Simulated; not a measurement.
# Calculations on ZrH$_{2}$OBrCl$_{3}$

## 1. Relaxation

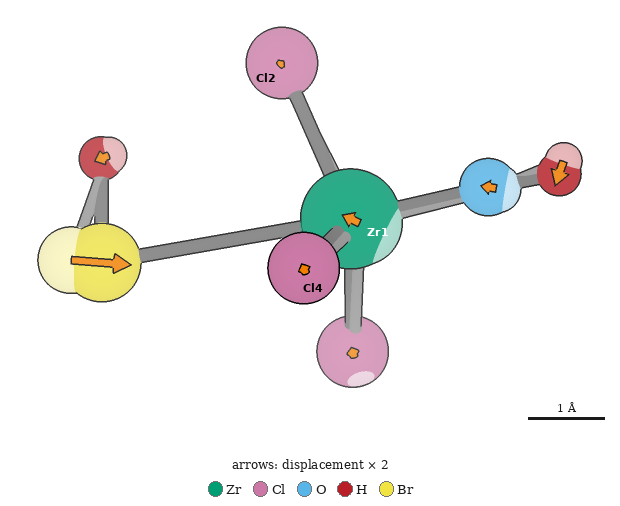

A relaxation of ZrH2OBrCl3. The starting structure is drawn faded, the final one solid; orange arrows show the displacements, 2 times their true length. The two geometries are superimposed by the best rigid fit.

The picture is a ball-and-stick view, seen at a tilt.

The run was meant to prepare an end point of a later path (reaction) calculation, from a guessed geometry; whether the relaxed structure still is that end point isn't judged here.

All numbers below come from RKS revPBE-D4/def2-SVP.

Input file:
```yaml
crystal:
  periodic: [false, false, false]
  atoms:
    - { symbol: Zr, position_ang: [-0.054714, -0.134056, 0.060642] }
    - { symbol: Cl, position_ang: [-0.011219, -0.145479, 2.547088] }
    - { symbol: Cl, position_ang: [2.059734, -0.388538, -0.941261] }
    - { symbol: Cl, position_ang: [-1.255472, 1.67366, -0.846942] }
    - { symbol: O, position_ang: [-1.041024, -1.679991, -0.383603] }
    - { symbol: H, position_ang: [-1.630045, -2.444021, -0.498007] }
    - { symbol: Br, position_ang: [1.865502, 2.967291, 1.434395] }
    - { symbol: H, position_ang: [1.303338, 2.060133, 2.498689] }
basis:
  gaussian: { orbitals: def2-SVP }
hamiltonian:
  xc: revpbe
  dispersion: d4
relax:
  f_tol: 0.03
  max_steps: 50
```

Run as
```bash
dft run input.yaml --threads 4 --pin off --max-ram 5120MiB --backend cpu --events-out ev --progress --plain --runs-dir out
```

Q: Atoms of which element are displaced furthest, and by how much?

A: Bromine: up to 0.41 Å, against 0.18 Å for hydrogen.

Q: Describe the change and its energy.

A: The largest move after the best rigid fit is that of Br7, 0.41 Å. Largest moves by element: Br 0.41 Å, H 0.18 Å, Zr 0.14 Å, O 0.11 Å, Cl 0.08 Å. Near-neighbour distances that change, for instance: Zr1–Br7 3.898 → 3.382 Å, Zr1–Cl2 2.487 → 2.391 Å, Br7–H8 1.507 → 1.441 Å, Zr1–Cl3 2.354 → 2.366 Å. Bond angles that change, for instance: Zr1–O5–H6 171.5° → 176.8°, Cl3–Zr1–O5 106.3° → 102.9°, Cl2–Zr1–Cl4 113.5° → 115.8°. Over 8 accepted moves (11 points after the start) the energy falls by 0.125 eV. The largest force component goes from 1 to 0.0095 eV/Å. The line search rejected the trial steps at points 6, 9, 10 of the run, counted from 0. The run took 26 s on 4 threads of Arm Neoverse V2, with other jobs on the host, peak memory 0.23 GiB.

Limits of the set-up: the start holds two separate molecules, 2.6 Å apart at their closest, whose relative position is a soft coordinate.

## 2. Relaxation

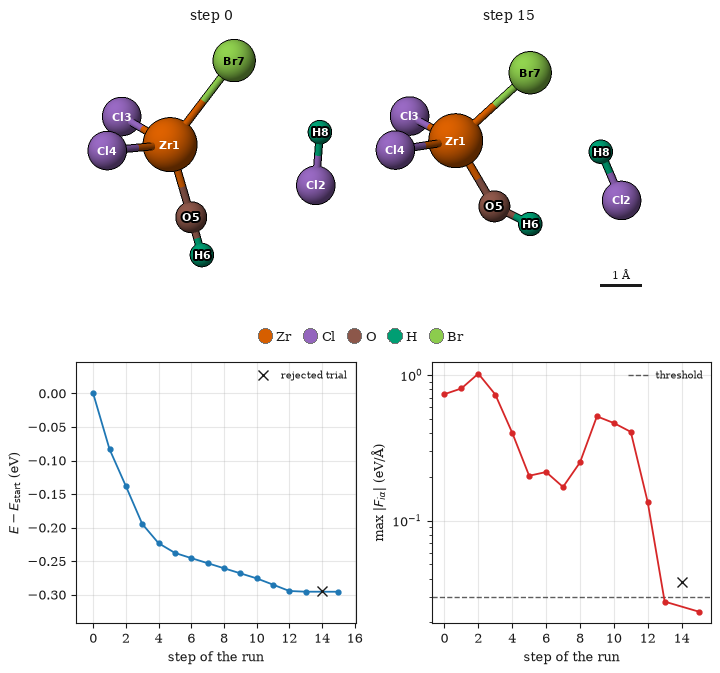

First and last geometry of a relaxation of ZrH$_{2}$OBrCl$_{3}$, with the history of the run. The picture is a ball-and-stick view, seen from a free direction.

The run was meant to prepare an end point of a later path (reaction) calculation, from a guessed geometry; whether the relaxed structure still is that end point isn't judged here.

All numbers below come from RKS revPBE-D4/def2-SVP.

The input:
```yaml
crystal:
  periodic: [false, false, false]
  atoms:
    - { symbol: Zr, position_ang: [0.319011, 0.48015, -0.452902] }
    - { symbol: Cl, position_ang: [-0.166862, -0.253026, 3.164406] }
    - { symbol: Cl, position_ang: [2.020651, -0.281537, -1.870291] }
    - { symbol: Cl, position_ang: [-1.19402, 1.671657, -1.784619] }
    - { symbol: O, position_ang: [-0.6105, -1.07625, 0.090835] }
    - { symbol: H, position_ang: [-1.171794, -1.811478, 0.375921] }
    - { symbol: Br, position_ang: [1.47469, 2.317327, 1.102274] }
    - { symbol: H, position_ang: [0.564925, 0.862157, 3.245377] }
basis:
  gaussian: { orbitals: def2-SVP }
hamiltonian:
  xc: revpbe
  dispersion: d4
relax:
  f_tol: 0.03
  max_steps: 50
output:
  orbitals: {}
```

Launched with:
```bash
dft run input.yaml --threads 4 --pin off --max-ram 5120MiB --backend cpu --events-out ev --progress --plain --runs-dir out
```

### Read the history and describe the run.

It converged. The atom that moves furthest after the best rigid fit is H6 (1.10 Å). Largest moves by element: H 1.10 Å, Cl 0.43 Å, O 0.32 Å, Br 0.31 Å, Zr 0.30 Å. Some distances before and after: Zr1–Br7 2.670 → 2.537 Å, Cl2–H8 1.336 → 1.311 Å, Zr1–Cl3 2.342 → 2.358 Å, O5–H6 0.968 → 0.981 Å. Among the angles between lasting bonds that change: Zr1–O5–H6 173.8° → 145.4°, O5–Zr1–Br7 127.7° → 103.2°, Cl3–Zr1–Br7 105.2° → 111.0°. After 14 accepted moves (15 points after the start) the energy has fallen by 0.295 eV. The largest force component goes from 0.74 to 0.024 eV/Å. The line search rejected the trial step at point 14 of the run, counted from 0.

| step | E − E(0), eV | largest force component, eV/Å | note |
| --- | --- | --- | --- |
| 0 | 0.0000 | 0.7403 |  |
| 1 | -0.0831 | 0.8103 |  |
| 2 | -0.1381 | 1.0245 |  |
| 3 | -0.1944 | 0.7363 |  |
| 4 | -0.2232 | 0.4020 |  |
| 5 | -0.2376 | 0.2034 |  |
| 6 | -0.2454 | 0.2158 |  |
| 7 | -0.2529 | 0.1704 |  |
| 8 | -0.2605 | 0.2511 |  |
| 9 | -0.2680 | 0.5211 |  |
| 10 | -0.2755 | 0.4687 |  |
| 11 | -0.2848 | 0.4075 |  |
| 12 | -0.2943 | 0.1340 |  |
| 13 | -0.2954 | 0.0277 |  |
| 14 | -0.2949 | 0.0379 | rejected |
| 15 | -0.2955 | 0.0237 |  |

Limits of the set-up: the start holds two separate molecules, 2.7 Å apart at their closest, whose relative position is a soft coordinate.

## 3. Path

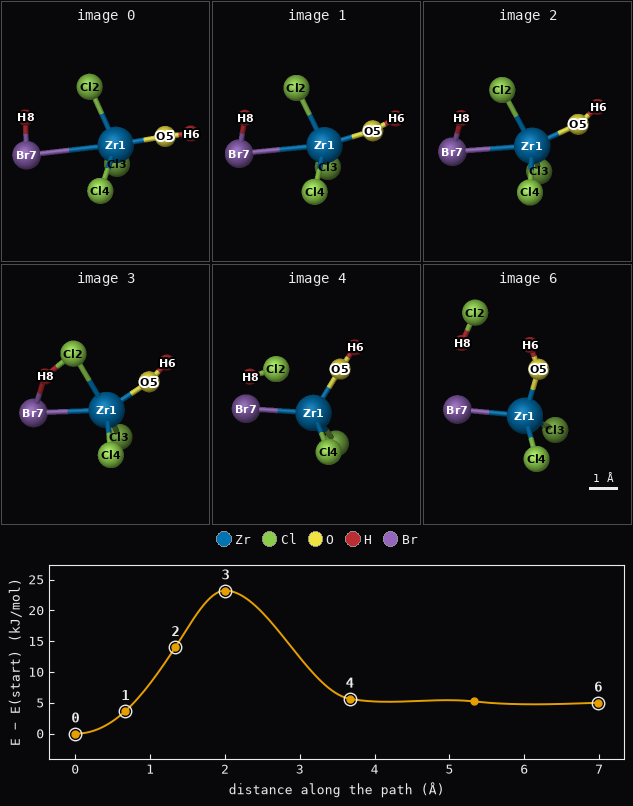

A search for the minimum-energy path of ZrH$_{2}$OBrCl$_{3}$ by the nudged elastic band. Images are numbered from 0 (start) to 6 (end). The picture is a ball-and-stick view, seen at a tilt.

Computed with RKS revPBE-D4/def2-SVP. Run with 5 movable images; climbing image; force threshold 0.03 eV/Å; iteration limit 60; starting path through a guess of the saddle point.

Question: Read off the barrier and say what moves.

Answer: The highest point, image 3, lies 23.2 kJ/mol above the start and 18.2 kJ/mol above the end; the end is at +5.0 kJ/mol relative to the start. Breaking: Br7–H8 (1.44 → 1.76 at the top → 2.61 Å), Zr1–Cl2 (2.39 → 2.67 at the top → 4.34 Å). Forming: Cl2–H8 (2.72 → 1.53 at the top → 1.31 Å). The band converged in 33 iterations. The largest component of the band force went from 11 to 0.019 eV/Å. The climbing image converged on the top of the path. Its vibrational analysis gives one imaginary mode (89i cm⁻¹), as a transition state must have.

The run took 5.3 min on 4 threads of Arm Neoverse V2 (shared host), peak memory 0.24 GiB.
